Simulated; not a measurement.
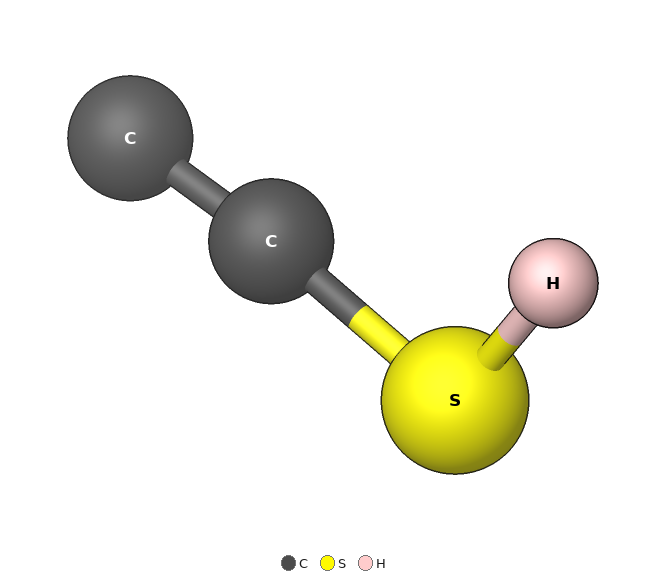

State: charge −1, singlet. The geometry was computed by an optimisation with PBE0-D4/def2-TZVPD. No frequency run is at hand to confirm it as a minimum.

What does the picture show?

Formula C2HS(-). All atoms lie on one plane. Coordination: 1 C linear; 1 S bent.

The PBE0-D4/def2-TZVPD run behind this (4 atoms in its input) took 12 s on 2 threads of Arm Neoverse V2. The host was shared, and the program was a development build.
